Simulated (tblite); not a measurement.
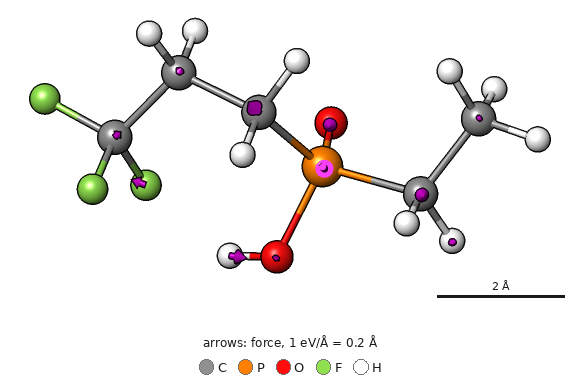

Starting geometry of C₅H₁₀F₃O₂P with the computed forces as purple arrows. The picture is a ball-and-stick view, seen at a tilt.

Computed with GFN2-xTB geometry optimisation, gas phase in tblite. 

> What follows when this structure is relaxed?

It isn't relaxed: the largest force vector, on the P atom, is 3.47 eV/Å. The final displacements have little in common with the starting forces (cosine between the two patterns 0.16). An H atom moves most after the best rigid fit: 0.53 Å. Largest moves by element: H 0.53 Å, F 0.44 Å, O 0.28 Å, C 0.24 Å, P 0.15 Å. Some distances before and after: C–P 1.777 → 1.859 Å, C–P 1.798 → 1.834 Å, O–P 1.495 → 1.467 Å, H–O 0.988 → 0.960 Å. Bond angles that change, for instance: P–C–C 114.4° → 110.1°, P–C–H 109.1° → 105.3°, C–C–H 108.5° → 111.9°. Groups turn about O–P by about 20°. Over 116 geometry steps the energy falls by 10.0 kcal/mol.

The GFN2-xTB geometry optimisation behind this (21 atoms in its input) took 1.7 s on one thread of Arm Neoverse N1, with a peak memory of 0.18 GiB. The host was shared, so the time is rough.
